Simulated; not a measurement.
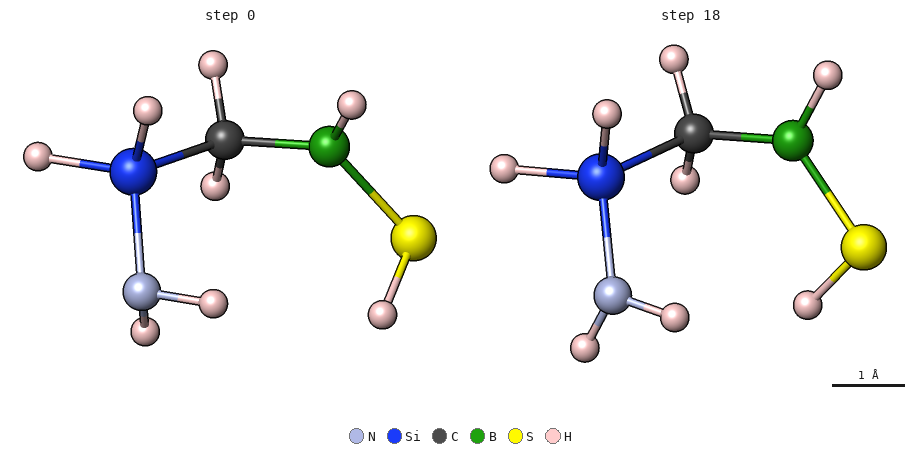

The structure of CH8BNSSi (coarse preliminary run) before (left) and after (right) a relaxation, at one scale.

The picture is a ball-and-stick view, seen at a tilt.

The start comes from a force field.

Method: RKS PBE-D4/def2-SVP. (force threshold 0.03 eV/Å; at most 200 steps)

Summarise the run.

Answer. The energy falls by 131.2 kJ/mol in 17 accepted moves (18 points after the start). Largest force component: 2.7 eV/Å at the start, 0.028 eV/Å at the end. The line search rejected the trial step at point 13 of the run, counted from 0. The largest move after the best rigid fit is that of an H atom, 0.93 Å. By element the largest moves are H 0.93 Å, S 0.87 Å, C 0.17 Å, N 0.17 Å, Si 0.15 Å, B 0.13 Å. Some distances before and after: H–N 1.114 → 1.023 Å, H–S 1.447 → 1.368 Å, B–S 1.879 → 1.802 Å, C–Si 1.853 → 1.923 Å. Bond angles that change, for instance: Si–N–H 107.6° → 119.4°, Si–N–H 109.0° → 119.2°, H–N–H 102.7° → 110.9°. Among other motions, groups turn about B–S by about 90°, B–C by about 30°. The run took 14 s on 4 threads of AMD EPYC 9R45 96-Core, on a shared host.
